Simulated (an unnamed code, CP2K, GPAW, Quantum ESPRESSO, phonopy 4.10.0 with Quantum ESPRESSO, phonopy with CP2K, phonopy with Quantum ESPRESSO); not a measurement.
# NaBe3 (Pm-3m): frozen phonons in the unit cell

Is this structure of NaBe3 (Pm-3m) stable at the zone centre, and do the programs agree?

Method: DFT PBEsol, scalar-relativistic, plane waves, PseudoDojo norm-conserving pseudopotentials (first level), in Quantum ESPRESSO 7.5.

The structure was built from a prototype and need not be the compound's stable phase.

## Step 1: The starting structure

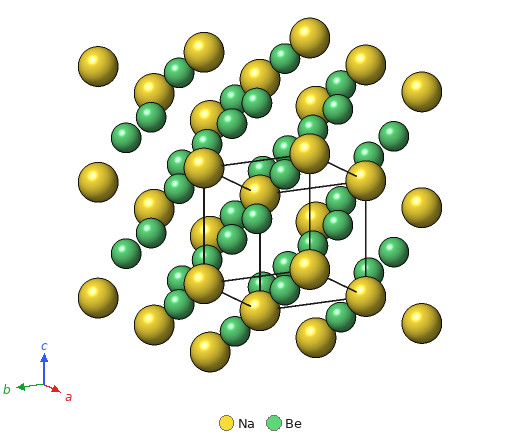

The cell as given, from a free direction (sodium yellow, beryllium green). 2×2×2 cells are drawn. Some periodic images of atoms are drawn too.

Structure file:

```cif
data_structure
_symmetry_space_group_name_H-M 'P 1'
_symmetry_Int_Tables_number 1
_cell_length_a 3.8833
_cell_length_b 3.8833
_cell_length_c 3.8833
_cell_angle_alpha 90.000
_cell_angle_beta 90.000
_cell_angle_gamma 90.000
_cell_volume 58.56
loop_
_atom_site_label
_atom_site_type_symbol
_atom_site_fract_x
_atom_site_fract_y
_atom_site_fract_z
_atom_site_occupancy
Na1 Na 0.00000 0.00000 0.00000 1
Be2 Be 0.00000 0.50000 0.50000 1
Be3 Be 0.50000 0.00000 0.50000 1
Be4 Be 0.50000 0.50000 0.00000 1
```

## Step 2: A first look

A cheap run with smearing and empty bands tells whether the crystal has a gap, which sets the smearing width and the k meshes later on.

This step: DFT PBEsol, scalar-relativistic, plane waves, PAW; PAW set soft_1 (unnamed code).

File input.yaml:

```yaml
crystal:
  lattice:
    - [3.88329475, 0.0, 0.0]
    - [0.0, 3.88329475, 0.0]
    - [0.0, 0.0, 3.88329475]
  atoms:
    - { symbol: Na, position: [0.0, 0.0, 0.0] }
    - { symbol: Be, position: [0.0, 0.5, 0.5] }
    - { symbol: Be, position: [0.5, 0.0, 0.5] }
    - { symbol: Be, position: [0.5, 0.5, 0.0] }
kpoints:
  mp_grid: { grid: [6, 6, 6] }
hamiltonian:
  xc: pbesol
  pseudopotentials: { kind: paw, paw: { folder: soft_1 }, xc_functional: pbe }
scf:
  occupations: { method: gaussian, width: 0.1 }
output:
  forces: true
  stress: true
  eigenvalues: true
```

Run with:

```bash
> dft run input.yaml --threads 4 --pin off --max-ram 9216MiB --backend cpu --events-out ev --progress --plain --runs-dir out
```

Numbers of over 12 decimals in the logs are rounded to 6 here.

The log of the run:

```text
Engine: dft, aarch64-unknown-linux-gnu
Pseudopotentials: kind: paw
Pseudopotential: Na, paw, valence charge 9, recommended cutoff 420 eV (normal), soft_1/Na.paw
Pseudopotential: Be, paw, valence charge 2, recommended cutoff 420 eV (normal), soft_1/Be.paw
Functional definition: PBEsol
  exchange = pbesol_x
  correlation = pbesol_c
Crystal: 4 atoms, lattice volume = 58.560 Å³
Basis set: ecut = 420 eV, 1189 PW (Γ), exchange–correlation on 54×54×54 points (8 copies of the dense FFT grid, shifted against one another)
Bands: 12, of which v1, the nominal top of the filled ones, is band 8 counted from 1 (7 counted from 0)
Symmetry: 48 space group operations
Space group: Pm-3m (ITA 221), of the structure as read, at distance tolerance 3.9e-5 Å
k-points: 20 of 216
Non-local potential: Na, projectors of the file, l = 0: 3, l = 1: 2, l = 2: 1
Non-local potential: Be, projectors of the file, l = 0: 2, l = 1: 2, l = 2: 1
[...]
E_smearing   = -0.008807  (= −TS)
  E_closure    = -0.000000  (closes the sum)
  Σ components = -1743.049654   (vs F -1743.049654, Δ=0.00e0)
--- Forces (eV/Å), atoms counted from 1 ---
  atom   1  Na    -0.00000000    -0.00000000     0.00000000
  atom   2  Be     0.00000000    -0.00000000     0.00000000
  atom   3  Be    -0.00000000    -0.00000000     0.00000000
  atom   4  Be     0.00000000     0.00000000    -0.00000000
  max |Σ_I F_I| component: 5.18e-31 eV/Å
--- Stress (GPa, compression-positive) ---
       -7.261106       0.000000       0.000000
        0.000000      -7.261106       0.000000
        0.000000       0.000000      -7.261106
  P = ⅓ Tr σ = -7.2611 GPa (-72.611 kbar)
--- Band table (eV; the first three rows and the last of 20) ---
  k-point 0: bands = [... 4 lower, -3.2606, 3.8757, 3.8757, 3.8757, 6.1587, 6.1587, 9.3265, 10.3502]
  k-point 1: bands = [... 4 lower, -3.0216, 2.4453, 4.0948, 4.0948, 6.2780, 7.2365, 9.5828, 9.5828]
  k-point 2: bands = [... 4 lower, -2.3188, 0.5387, 4.7054, 4.7054, 6.5875, 8.0158, 8.0158, 8.1005]
  k-point 19: bands = [... 4 lower, 1.4222, 2.6717, 2.6717, 2.6717, 3.2753, 3.2753, 3.2753, 8.4476]
[key lines of the parts left out:]
SCF converged after 6 iterations
Free energy (F): -1743.049654 eV
Fermi energy:    3.906393 eV
```

Run time: 0.46 s. Hardware: 4 threads of Arm Neoverse V1, shared host; peak memory 0.28 GiB.

Worked out from the results:

| Item | Value |
| --- | --- |
| pressure | -7.261 GPa |
| volume per atom | 14.64 Å³ |
| gap on the k-mesh | 0 eV |

No gap opens on this mesh, so smearing is kept; the start stands at -7.3 GPa.

## Step 3: The level's own cell, Quantum ESPRESSO PBEsol

A level has its own equilibrium cell, which is sought here; levels that aren't relaxed below take the first one's cell. Plane waves with PseudoDojo NC potentials: the basis doesn't move with the atoms and converges with the cutoff.

This step: DFT PBEsol, scalar-relativistic, plane waves, PseudoDojo norm-conserving pseudopotentials (Quantum ESPRESSO 7.5).

File relax.py:

```python
import os
import numpy as np
from ase.io import read, write
from ase.calculators.espresso import Espresso, EspressoProfile
from ase.constraints import FixSymmetry
from ase.optimize import BFGS
from ase.filters import FrechetCellFilter

def calculator(label):
    return Espresso(profile=EspressoProfile(command='mpirun -n 4 pw.x -nk 4', pseudo_dir=os.path.abspath('pseudo')), directory=label,
                    pseudopotentials={'Na': 'Na.upf', 'Be': 'Be.upf'}, kpts=(12, 12, 12),
                    input_data=dict(ecutwfc=92.0, ecutrho=368.0, occupations='smearing', smearing='fd', degauss=0.00735, conv_thr=1e-10,
                                    mixing_beta=0.7, electron_maxstep=200, tprnfor=True, tstress=True, disk_io='none'))

atoms = read('POSCAR')
atoms.set_constraint(FixSymmetry(atoms, symprec=1e-3))
atoms.calc = calculator('relax')
opt = BFGS(FrechetCellFilter(atoms), trajectory='relax.traj')
if not opt.run(fmax=0.002, steps=80):
    raise RuntimeError('relaxation not converged')
print('cell', atoms.cell.cellpar().round(4), 'volume per atom', round(atoms.get_volume() / len(atoms), 4))
```

File POSCAR:

```
Na Be
 1.0000000000000000
     3.8832947500000001    0.0000000000000000    0.0000000000000000
     0.0000000000000000    3.8832947500000001    0.0000000000000000
     0.0000000000000000    0.0000000000000000    3.8832947500000001
 Na  Be 
   1   3
Direct
  0.0000000000000000  0.0000000000000000  0.0000000000000000
  0.0000000000000000  0.4999999999999999  0.4999999999999999
  0.4999999999999999  0.0000000000000000  0.4999999999999999
  0.4999999999999999  0.4999999999999999  0.0000000000000000
```

Run with:

```bash
> python relax.py
```

The log of the run:

```text
[clock times left out]
Step          Energy          fmax
BFGS:    0    -2371.185483        0.654725
BFGS:    1    -2371.203498        0.630273
BFGS:    2    -2371.407111        0.021541
BFGS:    3    -2371.407294        0.003177
BFGS:    4    -2371.407300        0.000011
cell [ 3.6796  3.6796  3.6796 90.     90.     90.    ] volume per atom 12.4549
```

The steps of the relaxation:

```tsv
step	energy less that of the first step (eV)	volume (Å³)
1	0.0000	58.56
2	-0.0180	58.15
3	-0.2216	50.05
4	-0.2218	49.79
5	-0.2218	49.82
```

```tsv
conventional cell, symmetrised	before	after	change
a (Å)	3.883	3.680	-5.2 %
b (Å)	3.883	3.680	-5.2 %
c (Å)	3.883	3.680	-5.2 %
volume (Å³/atom)	14.64	12.45	-14.9 %
```

Final coordinates:

```xyz
4
Lattice="3.6796 0.0000 0.0000 0.0000 3.6796 0.0000 0.0000 0.0000 3.6796" Properties=species:S:1:pos:R:3 pbc="T T T"
Na    0.0000    0.0000    0.0000
Be    0.0000    1.8398    1.8398
Be    1.8398    0.0000    1.8398
Be    1.8398    1.8398    0.0000
```

Numbers from this step:

```
volume per atom : 12.45 Å³
```

The cutoff is raised for this step, since the stress converges more slowly than the forces and a low one would shrink the cell.

## Step 4: Forces on displaced atoms, Quantum ESPRESSO PBEsol (own cell)

At the zone centre all cells move alike, so single atoms of the unit cell are moved, by 0.02 Å along the few directions that symmetry leaves unlike.

File forces.py:

```python
import os
import numpy as np
from ase.io import read, write
from ase.calculators.espresso import Espresso, EspressoProfile
from glob import glob

def calculator(label):
    return Espresso(profile=EspressoProfile(command='mpirun -n 4 pw.x -nk 4', pseudo_dir=os.path.abspath('pseudo')), directory=label,
                    pseudopotentials={'Na': 'Na.upf', 'Be': 'Be.upf'}, kpts=(12, 12, 12),
                    input_data=dict(ecutwfc=76.0, ecutrho=304.0, occupations='smearing', smearing='fd', degauss=0.00735, conv_thr=1e-10,
                                    mixing_beta=0.7, electron_maxstep=200, tprnfor=True, tstress=False, disk_io='none'))

forces = []
for name in sorted(glob('POSCAR-*')):
    atoms = read(name, format='vasp')
    atoms.calc = calculator(name.replace('POSCAR', 'disp'))
    forces.append(atoms.get_forces())
    print(name, 'energy', round(atoms.get_potential_energy(), 6), 'eV  largest force', round(float(abs(forces[-1]).max()), 5), 'eV/A', flush=True)
np.save('forces.npy', np.array(forces))
```

File POSCAR:

```
Na Be
 1.0000000000000000
     3.6795987999999986    0.0000000000000000    0.0000000000000000
     0.0000000000000000    3.6795987999999986    0.0000000000000000
     0.0000000000000000    0.0000000000000000    3.6795987999999986
 Na  Be 
   1   3
Direct
  0.0000000000000000  0.0000000000000000  0.0000000000000000
  0.0000000000000000  0.5000000000000000  0.5000000000000000
  0.5000000000000000  0.0000000000000000  0.5000000000000000
  0.5000000000000000  0.5000000000000000  0.0000000000000000
```

File displace.py:

```python
import phonopy
from phonopy.interface.calculator import read_crystal_structure, write_supercells_with_displacements

cell, info = read_crystal_structure('POSCAR', interface_mode='vasp')
ph = phonopy.Phonopy(cell, supercell_matrix=[1, 1, 1], primitive_matrix='P')
ph.generate_displacements(distance=0.02)
write_supercells_with_displacements('vasp', ph.supercell, ph.supercells_with_displacements)
ph.save('phonopy_disp.yaml')
print(len(ph.supercells_with_displacements), 'displaced supercells of', len(ph.supercell), 'atoms')
```

Run with:

```bash
> python displace.py
> python forces.py
```

The log of the run:

```text
POSCAR-001 energy -2371.383026 eV  largest force 0.1449 eV/A
POSCAR-002 energy -2371.384143 eV  largest force 0.06341 eV/A
```

The largest force components lie between 0.063 and 0.14 eV/Å.

## Step 5: From forces to phonons, Quantum ESPRESSO PBEsol (own cell)

Forces over shifts give the constants, symmetry fills in the rest, and the drift of the forces is removed so that the acoustic modes vanish at Γ.

File phonons.py:

```python
import numpy as np
import phonopy

ph = phonopy.load('phonopy_disp.yaml', produce_fc=False, is_nac=False)
f = np.load('forces.npy')
ph.forces = f - f.mean(axis=1, keepdims=True)
ph.produce_force_constants()
ph.symmetrize_force_constants()
ph.run_qpoints([[0, 0, 0]])
print('THz', np.round(ph.qpoints.frequencies[0], 3))
ph.set_irreps([0, 0, 0], degeneracy_tolerance=0.05)
ph.show_irreps()
```

Run with:

```bash
> python phonons.py
```

The log of the run:

```text
THz [-3.714 -3.714 -3.714 -0.    -0.     0.    12.411 12.411 12.411 13.031
 13.031 13.031]

-------------------------------
  Irreducible representations
-------------------------------
q-point: [0. 0. 0.]
Point group: m-3m
Point group at q-point: m-3m

Original rotation matrices:

     1         2         3         4         5         6
 --------  --------  --------  --------  --------  --------
  1  0  0  -1  0  0   0 -1  0   0  1  0  -1  0  0   1  0  0
  0  1  0   0 -1  0   1  0  0  -1  0  0   0 -1  0   0  1  0
  0  0  1   0  0 -1   0  0  1   0  0 -1   0  0  1   0  0 -1

     7         8         9        10        11        12
 --------  --------  --------  --------  --------  --------
  0  1  0   0 -1  0   1  0  0  -1  0  0   0 -1  0   0  1  0
 -1  0  0   1  0  0   0 -1  0   0  1  0  -1  0  0   1  0  0
  0  0  1   0  0 -1   0  0 -1   0  0  1   0  0 -1   0  0  1

    13        14        15        16        17        18
 --------  --------  --------  --------  --------  --------
 -1  0  0   1  0  0   0  1  0   0 -1  0   0  0  1   0  0 -1
  0  1  0   0 -1  0   1  0  0  -1  0  0   1  0  0  -1  0  0
  0  0 -1   0  0  1   0  0 -1   0  0  1   0  1  0   0 -1  0

    19        20        21        22        23        24
 --------  --------  --------  --------  --------  --------
  0  0  1   0  0 -1   0  0  1   0  0 -1   0  0  1   0  0 -1
  0 -1  0   0  1  0  -1  0  0   1  0  0   0  1  0   0 -1  0
  1  0  0  -1  0  0   0 -1  0   0  1  0  -1  0  0   1  0  0

    25        26        27        28        29        30
 --------  --------  --------  --------  --------  --------
  0  0 -1   0  0  1   0  0 -1   0  0  1   0  0 -1   0  0  1
  1  0  0  -1  0  0   0 -1  0   0  1  0  -1  0  0   1  0  0
  0 -1  0   0  1  0  -1  0  0   1  0  0   0  1  0   0 -1  0

    31        32        33        34        35        36
 --------  --------  --------  --------  --------  --------
  0  0 -1   0  0  1   0  1  0   0 -1  0   1  0  0  -1  0  0
[...]
37        38        39        40        41        42
 --------  --------  --------  --------  --------  --------
[...]
43        44        45        46        47        48
 --------  --------  --------  --------  --------  --------
[...]
Transformation matrix:

 1.000  0.000  0.000
 0.000  1.000  0.000
 0.000  0.000  1.000

Rotation matrices after transformation matrix:

     E         i        C4        S4       C4^2       sgh
 --------  --------  --------  --------  --------  --------
[...]
C4        S4       C4^2       sgh       C2        sgd
 --------  --------  --------  --------  --------  --------
[...]
C4^2       sgh       C2        sgd       C3        S6
 --------  --------  --------  --------  --------  --------
[...]
C2        sgd       C3        S6        C4        S4
 --------  --------  --------  --------  --------  --------
[...]
C3        S6        C2        sgd       C3        S6
 --------  --------  --------  --------  --------  --------
[...]
C4        S4        C3        S6        C4        S4
 --------  --------  --------  --------  --------  --------
[...]
0  1  0   0 -1  0   0  0  1   0  0 -1   0  0  1   0  0 -1
  1  0  0  -1  0  0   1  0  0  -1  0  0   0 -1  0   0  1  0

    C3        S6        C2        sgd       C3        S6
 --------  --------  --------  --------  --------  --------
  0 -1  0   0  1  0  -1  0  0   1  0  0   0 -1  0   0  1  0
  0  0  1   0  0 -1   0  0  1   0  0 -1   0  0 -1   0  0  1
 -1  0  0   1  0  0   0  1  0   0 -1  0   1  0  0  -1  0  0

    C2        sgd       C3        S6        C4        S4
 --------  --------  --------  --------  --------  --------
 -1  0  0   1  0  0   0  1  0   0 -1  0   1  0  0  -1  0  0
  0  0 -1   0  0  1   0  0 -1   0  0  1   0  0 -1   0  0  1
  0 -1  0   0  1  0  -1  0  0   1  0  0   0  1  0   0 -1  0

Character table:

  1 (  -3.714): T1u
    ( 3,   0.0) ( 3, 180.0) ( 1,   0.0) ( 1, 180.0) ( 1, 180.0) ( 1,   0.0)
    ( 1,   0.0) ( 1, 180.0) ( 1, 180.0) ( 1,   0.0) ( 1, 180.0) ( 1,   0.0)
    ( 1, 180.0) ( 1,   0.0) ( 1, 180.0) ( 1,   0.0) ( 0,   0.0) ( 0,   0.0)
    ( 1, 180.0) ( 1,   0.0) ( 0,   0.0) ( 0,   0.0) ( 1,   0.0) ( 1, 180.0)
    ( 0,   0.0) ( 0,   0.0) ( 1, 180.0) ( 1,   0.0) ( 0,   0.0) ( 0,   0.0)
    ( 1,   0.0) ( 1, 180.0) ( 0,   0.0) ( 0,   0.0) ( 1,   0.0) ( 1, 180.0)
    ( 0,   0.0) ( 0,   0.0) ( 1, 180.0) ( 1,   0.0) ( 0,   0.0) ( 0,   0.0)
    ( 1, 180.0) ( 1,   0.0) ( 0,   0.0) ( 0,   0.0) ( 1,   0.0) ( 1, 180.0)

  4 (  -0.000): T1u
    ( 3,   0.0) ( 3, 180.0) ( 1,   0.0) ( 1, 180.0) ( 1, 180.0) ( 1,   0.0)
    ( 1,   0.0) ( 1, 180.0) ( 1, 180.0) ( 1,   0.0) ( 1, 180.0) ( 1,   0.0)
    ( 1, 180.0) ( 1,   0.0) ( 1, 180.0) ( 1,   0.0) ( 0,   0.0) ( 0,   0.0)
    ( 1, 180.0) ( 1,   0.0) ( 0,   0.0) ( 0,   0.0) ( 1,   0.0) ( 1, 180.0)
    ( 0,   0.0) ( 0,   0.0) ( 1, 180.0) ( 1,   0.0) ( 0,   0.0) ( 0,   0.0)
    ( 1,   0.0) ( 1, 180.0) ( 0,   0.0) ( 0,   0.0) ( 1,   0.0) ( 1, 180.0)
    ( 0,   0.0) ( 0,   0.0) ( 1, 180.0) ( 1,   0.0) ( 0,   0.0) ( 0,   0.0)
    ( 1, 180.0) ( 1,   0.0) ( 0,   0.0) ( 0,   0.0) ( 1,   0.0) ( 1, 180.0)

  7 (  12.411): T2u
[...]
10 (  13.031): T1u
    ( 3,   0.0) ( 3, 180.0) ( 1,   0.0) ( 1, 180.0) ( 1, 180.0) ( 1,   0.0)
    ( 1,   0.0) ( 1, 180.0) ( 1, 180.0) ( 1,   0.0) ( 1, 180.0) ( 1,   0.0)
    ( 1, 180.0) ( 1,   0.0) ( 1, 180.0) ( 1,   0.0) ( 0,   0.0) ( 0,   0.0)
    ( 1, 180.0) ( 1,   0.0) ( 0,   0.0) ( 0,   0.0) ( 1,   0.0) ( 1, 180.0)
    ( 0,   0.0) ( 0,   0.0) ( 1, 180.0) ( 1,   0.0) ( 0,   0.0) ( 0,   0.0)
    ( 1,   0.0) ( 1, 180.0) ( 0,   0.0) ( 0,   0.0) ( 1,   0.0) ( 1, 180.0)
    ( 0,   0.0) ( 0,   0.0) ( 1, 180.0) ( 1,   0.0) ( 0,   0.0) ( 0,   0.0)
    ( 1, 180.0) ( 1,   0.0) ( 0,   0.0) ( 0,   0.0) ( 1,   0.0) ( 1, 180.0)
```

Worked out from the results:

| Item | Value |
| --- | --- |
| highest optical zone-centre mode (no LO-TO term) | 434.7 cm⁻¹ |
| lowest optical zone-centre mode | -123.9 cm⁻¹ |

No LO-TO term; unit eigenvectors of the mass-weighted matrix. Modes at Γ, with each element's share of the kinetic energy (negative means imaginary):

```tsv
mode	frequency (cm⁻¹)	symmetry	Na %	Be %
1	-123.9	T1u	9	91
2	-123.9	T1u	9	91
3	-123.9	T1u	9	91
4	0.0	T1u	46	54
5	0.0	T1u	46	54
6	0.0	T1u	46	54
7	414.0	T2u	0	100
8	414.0	T2u	0	100
9	414.0	T2u	0	100
10	434.7	T1u	45	55
11	434.7	T1u	45	55
12	434.7	T1u	45	55
```

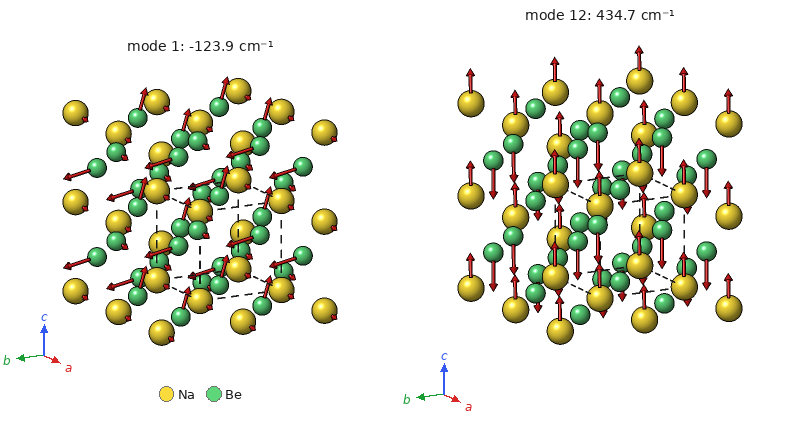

Displacement patterns of modes 1 and 12 at Γ; arrows are exaggerated. 2×2×2 cells are drawn. Some periodic images of atoms are drawn too.

The lowest optical mode at Γ is imaginary, 124i cm⁻¹.

## Step 6: Displaced cells, GPAW LDA dzp

Atomic orbitals (dzp) on a grid make a smaller and less complete basis than plane waves.

This step: DFT LDA, scalar-relativistic, numerical atomic orbitals (dzp), GPAW PAW setups (GPAW 26.7.0).

File forces.py:

```python
import os
import numpy as np
from ase.io import read, write
from gpaw import GPAW, FermiDirac
from glob import glob
from ase.parallel import parprint, world

def calculator(label):
    return GPAW(mode='lcao', basis='dzp', h=0.14, xc='LDA', kpts={'size': (12, 12, 12), 'gamma': True},
                occupations=FermiDirac(0.1), convergence={'density': 1e-7}, maxiter=200, txt=label + '.txt')

forces = []
for name in sorted(glob('POSCAR-*')):
    atoms = read(name, format='vasp')
    atoms.calc = calculator(name.replace('POSCAR', 'disp'))
    forces.append(atoms.get_forces())
    parprint(name, 'energy', round(atoms.get_potential_energy(), 6), 'eV  largest force', round(float(abs(forces[-1]).max()), 5), 'eV/A', flush=True)
if world.rank == 0:
    np.save('forces.npy', np.array(forces))
```

POSCAR is that of step 4.

displace.py is that of step 4.

Run with:

```bash
> python displace.py
> mpirun -n 4 gpaw python forces.py
```

The log of the run:

```text

```

The run was cut off at its time limit.

The time allotted to this level ran out, so this level gives no phonons.

## Step 7: Forces on displaced atoms, CP2K GFN1-xTB

Extended tight binding keeps a minimal basis and fitted matrix elements, to save cost against DFT; its parameters were fitted to molecules.

This step: GFN1-xTB tight binding, periodic (CP2K 2026.2).

File forces.py:

```python
import os
import numpy as np
from ase.io import read, write
from ase.calculators.cp2k import CP2K
from glob import glob

INP = '''&FORCE_EVAL
 &DFT
  &QS
   METHOD xTB
   EPS_DEFAULT 1E-12
   &XTB
    GFN_TYPE 1
    DO_EWALD T
    CHECK_ATOMIC_CHARGES F
   &END
  &END
  &POISSON
   &EWALD
    EWALD_TYPE SPME
    ALPHA 1.0
    GMAX 75
   &END
  &END
  &KPOINTS
   SCHEME MONKHORST-PACK 12 12 12
   GAMMA_CENTERED T
  &END
  &SCF
   EPS_SCF 1E-6
   SCF_GUESS ATOMIC
   ADDED_MOS 8
   &DIAGONALIZATION
   &END
   &MIXING
    METHOD BROYDEN_MIXING
    ALPHA 0.2
    NBUFFER 10
   &END
   &SMEAR
    METHOD FERMI_DIRAC
    ELECTRONIC_TEMPERATURE 1160
   &END
  &END
 &END
&END'''

def calculator(label):
    return CP2K(command='mpirun -n 4 cp2k.psmp -s', label=label, xc=None, basis_set=None, basis_set_file=None, potential_file=None,
                pseudo_potential=None, cutoff=None, max_scf=200, poisson_solver=None, stress_tensor=False, print_level='MEDIUM', inp=INP)

forces = []
for name in sorted(glob('POSCAR-*')):
    atoms = read(name, format='vasp')
    atoms.calc = calculator(name.replace('POSCAR', 'disp'))
    forces.append(atoms.get_forces())
    print(name, 'energy', round(atoms.get_potential_energy(), 6), 'eV  largest force', round(float(abs(forces[-1]).max()), 5), 'eV/A', flush=True)
    atoms.calc.close()
np.save('forces.npy', np.array(forces))
```

POSCAR is that of step 6.

displace.py, as its differences from that of step 6:

```diff
@@ -5,3 +5,3 @@
 ph = phonopy.Phonopy(cell, supercell_matrix=[1, 1, 1], primitive_matrix='P')
-ph.generate_displacements(distance=0.02)
+ph.generate_displacements(distance=0.03)
 write_supercells_with_displacements('vasp', ph.supercell, ph.supercells_with_displacements)
```

Run with:

```bash
> python displace.py
> python forces.py
```

The log of the run:

```text
POSCAR-001 energy -71.600272 eV  largest force 0.07243 eV/A
POSCAR-002 energy -71.601292 eV  largest force 0.04256 eV/A
```

Numbers from this step:

| Property | Result |
| --- | --- |
| net force left over, by displaced cell | 0, 0 eV/Å |

The largest force components lie between 0.043 and 0.072 eV/Å.

(Part 1 of 2 ends here.)

[Host names and launcher messages were left out of these logs when they were recorded.]

[Logs are printed without paths, hosts, clocks, repeated set-up lines and the standing remarks that a program may print on its own settings, such as how far it seeks lower states.]

[Hosts, paths, dates, database ids (printed as entryN), source tags and the programs' standing remarks are cut or masked in the printed files.]
